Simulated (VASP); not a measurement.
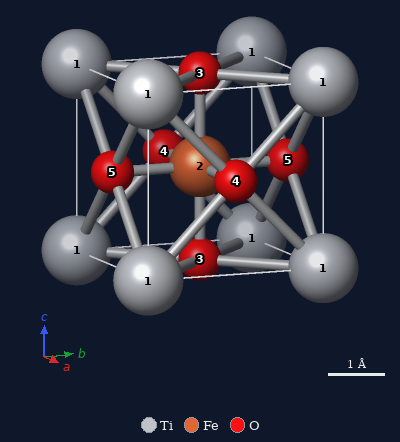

Figure 1. The input geometry (ball-and-stick view of the cell of the calculation, seen slightly off an axis; atoms are numbered from 1 in the order of the input).

# TiFeO3: efg calculation

System: TiFeO3 (Pm-3m, 5 atoms in the cell).
Method: Kohn-Sham DFT of a periodic cell, BLYP with D4, VASP PAW PBE potentials, gw (VASP 6.6.1).

The structure was made by swapping elements on the sites of another compound; it need not be a known phase. The geometry was changed: volume scaled by 0.92.

INCAR
```
  PREC = Accurate
  ENCUT = 600
  EDIFF = 1E-8
  ISMEAR = -5
  SIGMA = 0.05
  LREAL = F
  LASPH = T
  NELM = 53
  ALGO = Normal
  ISIF = 2
  LWAVE = F
  LCHARG = F
  ISPIN = 2
  MAGMOM = 1 3 0 0 0
  LORBIT = 11
  LMAXMIX = 4
  GGA = B5
  ALDAX = 1.0
  AGGAX = 1.0
  AGGAC = 1.0
  ALDAC = 0.0
  IVDW = 13
  VDW_S6 = 1.0
  VDW_S8 = 2.34076671
  VDW_A1 = 0.44488865
  VDW_A2 = 4.0933009
  LEFG = T
```

KPOINTS
```
regular mesh
0
Gamma
  2 1 1
```

POSCAR
```
TiFeO3
1.0
    3.4299621188      0.0000000000      0.0000000000
    0.0000000000      3.4299621188      0.0000000000
    0.0000000000      0.0000000000      3.4299621188
Ti Fe O
1 1 3
Direct
    0.0000000000      0.0000000000      0.0000000000
    0.5000000000      0.5000000000      0.5000000000
    0.5000000000      0.5000000000      0.0000000000
    0.0000000000      0.5000000000      0.5000000000
    0.5000000000      0.0000000000      0.5000000000
```

Run on 1 thread of Intel Xeon (Emerald Rapids), 192 GiB of memory available, shared host.

Run as:
```bash
cat potpaw_PBE.64/Ti_sv_GW/POTCAR potpaw_PBE.64/Fe_sv_GW/POTCAR potpaw_PBE.64/O_GW/POTCAR > POTCAR
mpirun -np 1 vasp_std > vasp.out
```

Parts of OUTCAR
```
PREC = Accurate
   ENCUT = 600
   EDIFF = 1E-8
   ISMEAR = -5
   LREAL = F
   LASPH = T
   NELM = 53
   ISIF = 2
   ISPIN = 2
   LORBIT = 11
   GGA = B5
   IVDW = 13
   VDW_S6 = 1.0
   VDW_S8 = 2.34076671
   VDW_A1 = 0.44488865
   VDW_A2 = 4.0933009

 ion  position               nearest neighbor table
   1  0.000  0.000  0.000-
   2  0.500  0.500  0.500-   3 1.71   4 1.71   5 1.71   3 1.71   5 1.71   4 1.71
   3  0.500  0.500  0.000-   2 1.71   2 1.71
   4  0.000  0.500  0.500-   2 1.71   2 1.71
   5  0.500  0.000  0.500-   2 1.71   2 1.71

  LATTYP: Found a simple cubic cell.
 ALAT       =     3.4299621188

  Lattice vectors:

 A1 = (   3.4299621188,   0.0000000000,   0.0000000000)
 A2 = (   0.0000000000,   3.4299621188,   0.0000000000)
 A3 = (   0.0000000000,   0.0000000000,   3.4299621188)

Analysis of symmetry for initial positions (statically):
=====================================================================
 Subroutine PRICEL returns:
 Original cell was already a primitive cell.

 Routine SETGRP: Setting up the symmetry group for a
 simple cubic supercell.

 Subroutine GETGRP returns: Found 48 space group operations
 (whereof 48 operations were pure point group operations)
 out of a pool of 48 trial point group operations.

The static configuration has the point symmetry O_h .

Analysis of symmetry for dynamics (positions and initial velocities):
=====================================================================
 Subroutine PRICEL returns:
 Original cell was already a primitive cell.

 Routine SETGRP: Setting up the symmetry group for a
 simple cubic supercell.

 Subroutine GETGRP returns: Found 48 space group operations
 (whereof 48 operations were pure point group operations)
 out of a pool of 48 trial point group operations.

The dynamic configuration has the point symmetry O_h .

Analysis of structural, dynamic, and magnetic symmetry:
=====================================================================
 Subroutine PRICEL returns:
 Original cell was already a primitive cell.

 Routine SETGRP: Setting up the symmetry group for a
 simple cubic supercell.

 Subroutine GETGRP returns: Found 48 space group operations
 (whereof 48 operations were pure point group operations)
 out of a pool of 48 trial point group operations.

The overall configuration has the point symmetry O_h .

 Subroutine INISYM returns: Found 48 space group operations
 (whereof 48 operations are pure point group operations),
 and found     1 'primitive' translations

----------------------------------------------------------------------------------------

                                     Primitive cell

  volume of cell :      40.3523

  direct lattice vectors                    reciprocal lattice vectors
     3.429962119  0.000000000  0.000000000     0.291548409  0.000000000  0.000000000
     0.000000000  3.429962119  0.000000000     0.000000000  0.291548409  0.000000000
     0.000000000  0.000000000  3.429962119     0.000000000  0.000000000  0.291548409

  length of vectors
     3.429962119  3.429962119  3.429962119     0.291548409  0.291548409  0.291548409

  position of ions in fractional coordinates (direct lattice)
     0.000000000  0.000000000  0.000000000
     0.500000000  0.500000000  0.500000000
     0.500000000  0.500000000  0.000000000
     0.000000000  0.500000000  0.500000000
     0.500000000  0.000000000  0.500000000

  ion indices of the primitive-cell ions
   primitive index   ion index
                 1           1
                 2           2
                 3           3
                 4           4
                 5           5

----------------------------------------------------------------------------------------

 KPOINTS: regular mesh

Automatic generation of k-mesh.
 Grid dimensions read from file:
 generate k-points for:    2    1    1

 Generating k-lattice:

  Cartesian coordinates                     Fractional coordinates (reciprocal lattice)
     0.145774205  0.000000000  0.000000000     0.500000000  0.000000000  0.000000000
     0.000000000  0.291548409  0.000000000     0.000000000  1.000000000  0.000000000
     0.000000000  0.000000000  0.291548409     0.000000000  0.000000000  1.000000000

  Length of vectors
     0.145774205  0.291548409  0.291548409

  Shift w.r.t. Gamma in fractional coordinates (k-lattice)
     0.000000000  0.000000000  0.000000000

 -----------------------------------------------------------------------------
|                                                                             |
|           W    W    AA    RRRRR   N    N  II  N    N   GGGG   !!!           |
|           W    W   A  A   R    R  NN   N  II  NN   N  G    G  !!!           |
|           W    W  A    A  R    R  N N  N  II  N N  N  G       !!!           |
|           W WW W  AAAAAA  RRRRR   N  N N  II  N  N N  G  GGG   !            |
|           WW  WW  A    A  R   R   N   NN  II  N   NN  G    G                |
|           W    W  A    A  R    R  N    N  II  N    N   GGGG   !!!           |
|                                                                             |
|     Your reciprocal lattice and k-lattice belong to different lattice       |
|     classes:                                                                |
|                                                                             |
|        The reciprocal lattice is simple cubic,                              |
|        whereas your k-lattice is simple tetragonal.                         |
|                                                                             |
|     Results are often still useful ...                                      |
|                                                                             |
 -----------------------------------------------------------------------------

 WARNING: IBZKPT: internal override: KBLOWUP is changed to .FALSE.
      ... skipping the blow-up phase ...

 -----------------------------------------------------------------------------
|                                                                             |
|     EEEEEEE  RRRRRR   RRRRRR   OOOOOOO  RRRRRR      ###     ###     ###     |
|     E        R     R  R     R  O     O  R     R     ###     ###     ###     |
|     E        R     R  R     R  O     O  R     R     ###     ###     ###     |
|     EEEEE    RRRRRR   RRRRRR   O     O  RRRRRR       #       #       #      |
|     E        R   R    R   R    O     O  R   R                               |
|     E        R    R   R    R   O     O  R    R      ###     ###     ###     |
|     EEEEEEE  R     R  R     R  OOOOOOO  R     R     ###     ###     ###     |
|                                                                             |
|     IBZKPT: tetrahedron method fails for NKPT<4. NKPT = 2                   |
|                                                                             |
|       ---->  I REFUSE TO CONTINUE WITH THIS SICK JOB ... BYE!!! <----       |
|                                                                             |
 -----------------------------------------------------------------------------
```

Outcome

```tsv
quantity	value
outcome	refused by the program
space group (tolerance 0.01 Å)	Pm-3m (221)
```

Some settings of this run were drawn to be unusual or wrong (NELM set to 53; ISMEAR set to -5; k set to [2, 1, 1]). The program refused the input: “IBZKPT: tetrahedron method fails for NKPT<4. NKPT = 2 ---->  I REFUSE TO CONTINUE WITH THIS SICK JOB ... BYE!!! <----”

Run time: the VASP run behind this (5 atoms in its input) lasted 3.5 s of wall time on one MPI rank of Intel Xeon Platinum 8559C (Emerald Rapids). The machine was shared with other jobs.
